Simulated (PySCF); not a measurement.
# NMR shielding calculation of CH$_{4}$F$_{2}$O$_{3}$Si

- system: CH$_{4}$F$_{2}$O$_{3}$Si, SMILES O[Si](O)(O)C(F)F
- method: GIAO WP04/pcSseg-1 NMR shielding, non-relativistic, gas phase (PySCF 2.14.0)

The geometry comes from this level: PBE0-D3(BJ)/def2-SVP. Figures and captions count atoms from 1; the log counts them from 0 in places.

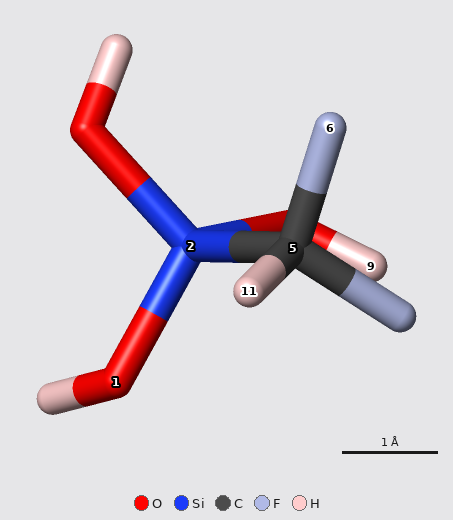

The input geometry (stick view, seen at a tilt; atoms are numbered from 1 in the order of the input). Bond lengths as drawn: C–F 1.36 to 1.37 Å, C–H 1.10 Å, C–Si 1.90 Å, H–O 0.96 Å and O–Si 1.64 to 1.65 Å.

**Key numbers**

| quantity | value |
| --- | --- |
| outcome | converged |
| total energy | −767.255411 hartree |
| HOMO | −10.01 eV |
| LUMO | −1.15 eV |
| dipole moment | 1.38 D |
| isotropic shielding, O | 277.8 to 285.0 ppm |
| isotropic shielding, Si | 408.8 ppm |
| isotropic shielding, C | 48.7 ppm |
| isotropic shielding, F | 329.2 to 331.0 ppm |
| isotropic shielding, H | 25.9 to 29.4 ppm |
| hardware | 1 CPU thread, shared host |
| wall time | 12 s |
| peak memory | 0.82 GiB |

**Input file**
```
{"job": {"kind": "nmr", "xc": "WP04", "basis": "pcSseg-1", "pop": false}, "charge": 0, "multiplicity": 1}
O     -0.614583    -0.592290     1.685090
Si    -0.481053    -0.088300     0.126291
O     -0.662003    -1.255865    -1.027687
O     -1.616599     1.067148    -0.160237
C      1.320490     0.517442     0.007335
F      1.473249     1.334933    -1.069249
F      2.098021    -0.591448    -0.205170
H     -1.480772    -0.876505     1.991812
H      0.122502    -1.795122    -1.177501
H     -1.848330     1.210283    -1.082969
H      1.720241     1.039186     0.894967
```

The first line tells a small driver script what to run in PySCF; the rest is the geometry in Å.

Run as:
```bash
OMP_NUM_THREADS=1 python <driver script> task.json out
```

**Output**
```
coarse grid: 10624 points
cycle   1  E = -766.5593535735  dE =  1.183e+00  |g| = 1.927e+00  |ddm| = 3.065e+00
cycle   2  E = -765.4507193412  dE =  1.109e+00  |g| = 3.114e+00  |ddm| = 2.781e+00
cycle   3  E = -767.1336702432  dE = -1.683e+00  |g| = 2.118e-01  |ddm| = 2.036e+00
cycle   4  E = -767.1421524318  dE = -8.482e-03  |g| = 9.414e-02  |ddm| = 2.256e-01
cycle   5  E = -767.1438081194  dE = -1.656e-03  |g| = 3.485e-02  |ddm| = 7.188e-02
cycle   6  E = -767.1439967826  dE = -1.887e-04  |g| = 7.536e-03  |ddm| = 2.201e-02
cycle   7  E = -767.1440054804  dE = -8.698e-06  |g| = 1.993e-03  |ddm| = 5.509e-03
final grid: 101456 points
cycle   8  E = -767.2553954418  dE = -5.472e-05  |g| = 9.494e-03  |ddm| = 1.916e-02
cycle   9  E = -767.2553711405  dE =  2.430e-05  |g| = 1.555e-02  |ddm| = 1.243e-02
cycle  10  E = -767.2554109097  dE = -3.977e-05  |g| = 5.725e-04  |ddm| = 7.453e-03
cycle  11  E = -767.2554109572  dE = -4.746e-08  |g| = 2.291e-04  |ddm| = 5.495e-04
cycle  12  E = -767.2554109670  dE = -9.823e-09  |g| = 6.356e-05  |ddm| = 1.792e-04
cycle  13  E = -767.2554109675  dE = -5.073e-10  |g| = 2.829e-05  |ddm| = 4.600e-05
```

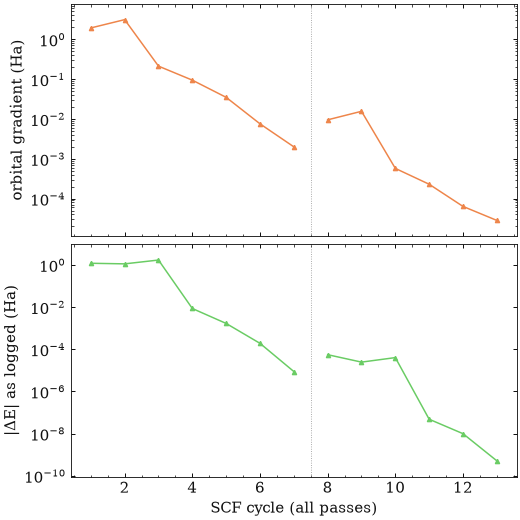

Convergence of the self-consistent field: orbital gradient and size of the energy change against the SCF cycle. The dotted line marks the change from a coarse to the final integration grid. The first 7 cycles use a coarse grid, the final grid takes over at cycle 8, and the field converges after 13 cycles in all.

```
converged SCF energy = -767.2554109675

GIAO shielding tensors (ppm)
atom      isotropic    diamagn.    paramagn.     s11        s22        s33       span
  0 O      277.773     391.633    -113.860    250.444    263.666    319.209     68.765
  1 Si     408.766     881.289    -472.523    379.630    417.489    429.180     49.550
  2 O      280.254     393.073    -112.819    248.482    274.143    318.138     69.655
  3 O      285.021     391.075    -106.054    259.706    271.446    323.910     64.204
  4 C       48.671     250.602    -201.931     30.230     51.288     64.495     34.265
  5 F      331.022     476.234    -145.212    196.172    342.947    453.947    257.775
  6 F      329.231     477.286    -148.055    195.886    348.376    443.432    247.546
  7 H       29.353      29.810      -0.456     21.770     23.642     42.648     20.878
  8 H       29.038      32.031      -2.993     20.576     25.427     41.110     20.533
  9 H       29.406      30.946      -1.540     21.631     24.247     42.340     20.708
 10 H       25.867      29.010      -3.143     23.978     25.537     28.085      4.107
```

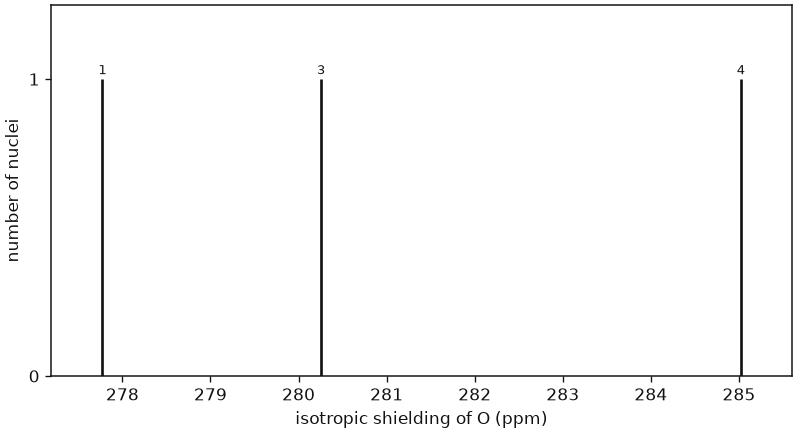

Isotropic shieldings of the oxygen nuclei in this fixed geometry, labelled by atom number; shielding grows to the right, so chemical shift grows to the left. The least shielded is O1 (277.8 ppm), the most shielded O4 (285.0 ppm).

Hardware: one thread of Arm Neoverse V1. The machine was shared with other jobs.
